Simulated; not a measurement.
**C₈H₂₂N₂O₂Ti (Ti(OEt)2(NMe2)2): density, localisation and related maps**

```xyz
35

Ti    0.1524   -0.0659   -0.2345
O     0.6575    0.4444    1.4188
C     0.4965    0.3108    2.8016
C    -0.9108   -0.1264    3.1793
H     1.2372   -0.4178    3.1898
H     0.7336    1.2824    3.2808
H    -1.0131   -0.2168    4.2728
H    -1.6528    0.6065    2.8205
H    -1.1499   -1.0987    2.7191
O     1.4843   -0.8355   -1.1896
C     2.8656   -0.9705   -1.3567
C     3.6124    0.2803   -0.9210
H     3.2269   -1.8463   -0.7796
H     3.0778   -1.1884   -2.4225
H     4.7004    0.1601   -1.0490
H     3.2860    1.1482   -1.5168
H     3.4056    0.4976    0.1395
N    -0.5345    1.4696   -1.1064
C    -0.9272    2.7107   -0.4871
C    -0.6505    1.4660   -2.5457
H    -0.3410    3.5693   -0.8779
H    -0.7695    2.6628    0.6012
H    -1.9978    2.9434   -0.6703
H    -0.2992    0.5068   -2.9604
H    -1.7010    1.6114   -2.8749
H    -0.0474    2.2736   -3.0121
N    -1.2880   -1.3041   -0.1242
C    -0.9809   -2.7002    0.0830
C    -2.7007   -1.0289   -0.1847
H    -1.3905   -3.0818    1.0434
H     0.1100   -2.8624    0.0934
H    -1.3999   -3.3386   -0.7238
H    -2.8757    0.0406   -0.3775
H    -3.1990   -1.6075   -0.9921
H    -3.2170   -1.2949    0.7634
```

Geometry: r2SCAN-D4/def2-SVP.

All numbers below come from an electronic-structure code, RKS PBE0-D4/def2-TZVP.

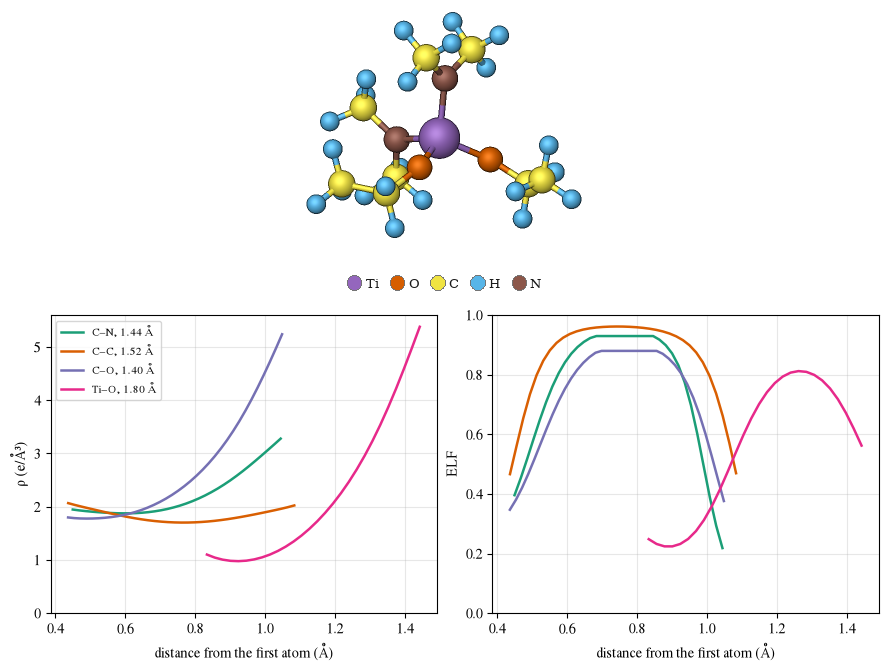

Figure 1. Total electron density and ELF along straight lines between neighbouring atoms. The curves leave out the atomic cores. The structure is drawn too.

What can be read from the curves?

Answer. C–N (1.44 Å): the density is about 2 e/Å³ at the midpoint; the ELF peaks at about 0.95 between the atoms (a shared electron pair).
C–C (1.52 Å): the density is about 1.7 e/Å³ at the midpoint; the ELF peaks at about 0.95 between the atoms: a covalent bond.
C–O (1.40 Å): the density is about 2.1 e/Å³ at the midpoint, with its minimum of 1.8 e/Å³ about 0.5 Å from C; the ELF peaks at about 0.90 between the atoms: a polar covalent bond.
Ti–O (1.80 Å): the density is about 0.98 e/Å³ at the midpoint; the ELF peaks at about 0.80 in the valence shell of O, 0.5 Å from its nucleus, and drops to about 0.20 between the two atoms.

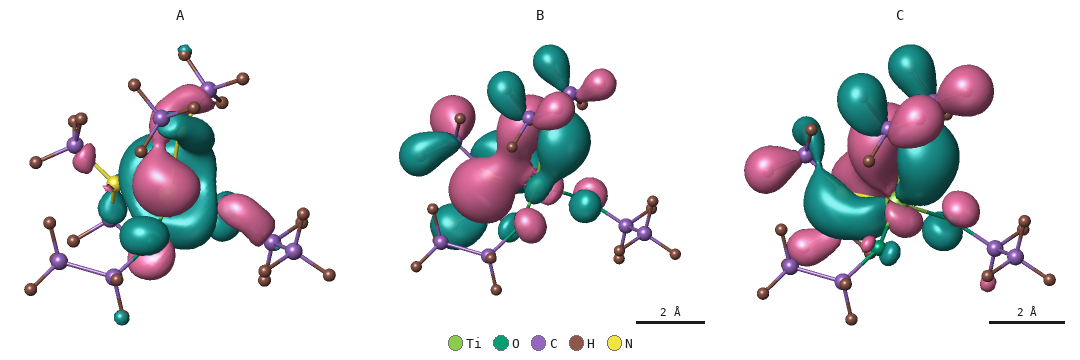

Figure 2. Three frontier orbitals at ±0.08 Å⁻³ᐟ² (teal and pink are the two phases), in no order.

Which picture is the HOMO−1, the HOMO and the LUMO?

Answer. C is the HOMO−1 (−6.33 eV). Its weight (Hirshfeld) is mainly on N18 (about 30 %), N27 (about 15 %) and Ti1 (about 15 %). B is the HOMO (−5.85 eV). It lies mainly on N27 (about 35 %), N18 (about 20 %) and Ti1 (about 10 %). A is the LUMO (−0.58 eV). It lies mainly on Ti1 (about 70 %) and O2 (about 5 %).

What is the HOMO–LUMO gap?

Answer. 5.27 eV between the orbital energies.

Cost: the PBE0-D4/def2-TZVP single point behind this (35 atoms in its input) took 31 s of wall time on 4 threads of AMD EPYC 7B13. Launch command: `dft run in.yaml --threads 4 --pin off --events-out ev --progress --plain --max-ram 6963MiB`. The host was shared with other jobs. The program was a development build.
